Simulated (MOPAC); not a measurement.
**PM3 run of C2H6AlNSe (SMILES C=[N][Al]([CH3])[SeH])**

What is the electrostatic solvation energy at fixed shape (COSMO, water) of C2H6AlNSe at PM3? 

The calculation is run with MOPAC 23.2.5.

### Step 1. The molecule

The species is C2H6AlNSe (11 atoms), meant as a singlet with charge 0. SMILES: `C=[N][Al]([CH3])[SeH]`. The shape comes from a force field and isn't a relaxed structure. This is one conformer, not always the lowest.

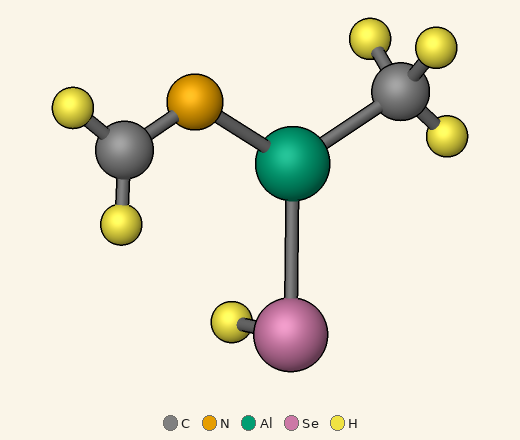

Viewed from a chosen angle; carbon grey, nitrogen amber, aluminium teal, selenium pink, hydrogen yellow.

### Step 2. Energy and forces at PM3

job.mop reads:

```
DISP BONDS GRADIENTS 1SCF PM3 AUX(PRECISION=6) T=10M THREADS=1
C2H6AlNSe gradient

C      0.210400 +1    -1.860300 +1     1.749900 +1
N     -0.177700 +1    -0.607100 +1     1.477700 +1
Al     0.121600 +1     0.207200 +1    -0.226600 +1
C     -0.331900 +1     2.098300 +1    -0.542000 +1
Se     1.235200 +1    -1.048100 +1    -1.977200 +1
H     -0.047000 +1    -2.215800 +1     2.715900 +1
H      0.680200 +1    -2.434400 +1     0.998600 +1
H     -1.465100 +1     2.191400 +1    -0.410500 +1
H      0.113600 +1     2.773000 +1     0.223300 +1
H     -0.133200 +1     2.380100 +1    -1.550700 +1
H     -0.140800 +1    -1.541200 +1    -2.437800 +1
```

The run is started by

```console
$ mopac job.mop
```

job.out:

```text
MOPAC v23.2.5
PM3 CALCULATION RESULTS
[...]
           Empirical Formula: C2 H6 N Al Se  =    11 atoms
      MOLECULAR POINT GROUP   :   C1
[...]
     SCF FIELD WAS ACHIEVED
[...]
                              SUM =         42.92766 KCAL/MOL = FINAL HEAT OF FORMATION
          TOTAL ENERGY            =       -735.37054 EV
          ELECTRONIC ENERGY       =      -2274.85232 EV
          CORE-CORE REPULSION     =       1539.48178 EV
          COSMO AREA              =        151.39 SQUARE ANGSTROMS
          COSMO VOLUME            =        145.04 CUBIC ANGSTROMS
          GRADIENT NORM           =        206.95084          =       62.39802 PER ATOM
          IONIZATION POTENTIAL    =          9.070202 EV
          HOMO LUMO ENERGIES (EV) =         -9.070 -2.622
          NO. OF FILLED LEVELS    =         14
          MOLECULAR WEIGHT        =        150.0176         POINT GROUP:  C1
[...]
                             CARTESIAN COORDINATES
   1    C        0.210400000    -1.860300000     1.749900000
   2    N       -0.177700000    -0.607100000     1.477700000
   3   Al        0.121600000     0.207200000    -0.226600000
   4    C       -0.331900000     2.098300000    -0.542000000
   5   Se        1.235200000    -1.048100000    -1.977200000
   6    H       -0.047000000    -2.215800000     2.715900000
   7    H        0.680200000    -2.434400000     0.998600000
   8    H       -1.465100000     2.191400000    -0.410500000
   9    H        0.113600000     2.773000000     0.223300000
  10    H       -0.133200000     2.380100000    -1.550700000
  11    H       -0.140800000    -1.541200000    -2.437800000
           Empirical Formula: C2 H6 N Al Se  =    11 atoms
[...]
              NET ATOMIC CHARGES AND DIPOLE CONTRIBUTIONS
  ATOM NO.   TYPE          CHARGE      No. of ELECS.   s-Pop       p-Pop
    1          C           0.043327        3.9567     1.21200     2.74467
    2          N          -0.355219        5.3552     1.67390     3.68132
    3         Al           0.628963        2.3710     0.66310     1.70794
    4          C          -0.331074        4.3311     1.19615     3.13492
    5         Se          -0.288214        6.2882     1.90860     4.37962
    6          H           0.080371        0.9196     0.91963
    7          H           0.064608        0.9354     0.93539
    8          H           0.050157        0.9498     0.94984
    9          H           0.068237        0.9318     0.93176
   10          H           0.058794        0.9412     0.94121
   11          H          -0.019951        1.0200     1.01995
 DIPOLE           X         Y         Z       TOTAL
 POINT-CHG.    -0.615     0.035     1.886     1.984
 HYBRID        -0.882    -0.357    -0.559     1.104
 SUM           -1.497    -0.322     1.326     2.026
[...]
 * JOB ENDED NORMALLY *
[...]
```

It took 0.04 s on 1 thread of Arm Neoverse N1, shared host.

### Step 3. A single-point energy at PM3 (COSMO water)

mol.xyz reads:

```xyz
11
C2H6AlNSe energy
C      0.210400    -1.860300     1.749900
N     -0.177700    -0.607100     1.477700
Al     0.121600     0.207200    -0.226600
C     -0.331900     2.098300    -0.542000
Se     1.235200    -1.048100    -1.977200
H     -0.047000    -2.215800     2.715900
H      0.680200    -2.434400     0.998600
H     -1.465100     2.191400    -0.410500
H      0.113600     2.773000     0.223300
H     -0.133200     2.380100    -1.550700
H     -0.140800    -1.541200    -2.437800
```

mol.mop reads:

```
PM3 BONDS PRECISE ITRY=100 1SCF XYZ EPS=78.4 SHIFT=50 AUX(PRECISION=9) THREADS=1
C2H6AlNSe energy

C   0.21040 1 -1.86030 1  1.74990 1
N  -0.17770 1 -0.60710 1  1.47770 1
Al  0.12160 1  0.20720 1 -0.22660 1
C  -0.33190 1  2.09830 1 -0.54200 1
Se  1.23520 1 -1.04810 1 -1.97720 1
H  -0.04700 1 -2.21580 1  2.71590 1
H   0.68020 1 -2.43440 1  0.99860 1
H  -1.46510 1  2.19140 1 -0.41050 1
H   0.11360 1  2.77300 1  0.22330 1
H  -0.13320 1  2.38010 1 -1.55070 1
H  -0.14080 1 -1.54120 1 -2.43780 1
```

The run is started by

```console
$ obabel mol.xyz -omop -xk "PM3 BONDS PRECISE ITRY=100 1SCF XYZ EPS=78.4 SHIFT=50 AUX(PRECISION=9) THREADS=1" -O mol.mop
$ mopac mol.mop
```

mol.out:

```text
MOPAC v23.2.5
PM3 CALCULATION RESULTS
[...]
           Empirical Formula: C2 H6 N Al Se  =    11 atoms
      MOLECULAR POINT GROUP   :   C1
[...]
     SCF FIELD WAS ACHIEVED
[...]
          FINAL HEAT OF FORMATION =         31.90951 KCAL/MOL =     133.50939 KJ/MOL
          VAN DER WAALS AREA      =        151.39 SQUARE ANGSTROMS
          DIELECTRIC ENERGY       =         -0.53164 EV
          COSMO AREA              =        151.39 SQUARE ANGSTROMS
          COSMO VOLUME            =        145.04 CUBIC ANGSTROMS
          IONIZATION POTENTIAL    =          9.308857 EV
          HOMO LUMO ENERGIES (EV) =         -9.309 -2.027
          NO. OF FILLED LEVELS    =         14
          MOLECULAR WEIGHT        =        150.0176         POINT GROUP:  C1
[...]
                             CARTESIAN COORDINATES
   1    C        0.210400000    -1.860300000     1.749900000
   2    N       -0.177700000    -0.607100000     1.477700000
   3   Al        0.121600000     0.207200000    -0.226600000
   4    C       -0.331900000     2.098300000    -0.542000000
   5   Se        1.235200000    -1.048100000    -1.977200000
   6    H       -0.047000000    -2.215800000     2.715900000
   7    H        0.680200000    -2.434400000     0.998600000
   8    H       -1.465100000     2.191400000    -0.410500000
   9    H        0.113600000     2.773000000     0.223300000
  10    H       -0.133200000     2.380100000    -1.550700000
  11    H       -0.140800000    -1.541200000    -2.437800000
           Empirical Formula: C2 H6 N Al Se  =    11 atoms
[...]
              NET ATOMIC CHARGES AND DIPOLE CONTRIBUTIONS
  ATOM NO.   TYPE          CHARGE      No. of ELECS.   s-Pop       p-Pop
    1          C           0.084271        3.9157     1.21119     2.70454
    2          N          -0.414154        5.4142     1.67844     3.73571
    3         Al           0.697551        2.3024     0.65893     1.64351
    4          C          -0.310961        4.3110     1.19288     3.11808
    5         Se          -0.392467        6.3925     1.90053     4.49194
    6          H           0.084567        0.9154     0.91543
    7          H           0.066798        0.9332     0.93320
    8          H           0.052037        0.9480     0.94796
    9          H           0.063699        0.9363     0.93630
   10          H           0.051391        0.9486     0.94861
   11          H           0.017269        0.9827     0.98273
 DIPOLE           X         Y         Z       TOTAL
 POINT-CHG.    -1.164     0.165     2.351     2.628
 HYBRID        -0.853    -0.499    -0.702     1.213
 SUM           -2.017    -0.334     1.648     2.626
[...]
 * JOB ENDED NORMALLY *
[...]
```

Wall time 0.04 s (1 thread of Arm Neoverse N1, shared host).

### Step 4. Summary of results

Level: PM3.

```
                                            quantity          value
                             gas phase: total energy   -27.02437 Eh
                            gas phase: dipole moment         2.03 D
                              gas phase: HOMO energy       -9.07 eV
                              gas phase: LUMO energy       -2.62 eV
                            gas phase: HOMO–LUMO gap        6.45 eV
gas phase: heat of formation at this unrelaxed shape  42.9 kcal/mol
                 gas phase: largest force on an atom     6.740 eV/Å
                         COSMO, water: dipole moment         2.63 D
                           COSMO, water: HOMO energy       -9.31 eV
                           COSMO, water: LUMO energy       -2.03 eV
                         COSMO, water: HOMO–LUMO gap        7.28 eV
                     COSMO, water: heat of formation  31.9 kcal/mol
    energy change from gas to solvent at fixed shape      -0.478 eV
```

In words: The solvent model (COSMO, water) lowers the energy by 0.48 eV (−46.1 kJ/mol) at the same shape. It holds the electrostatic part alone, without cavity or dispersion terms. The largest force (gas phase) is 6.74 eV/Å: the shape isn't a stationary point for this species at this level.
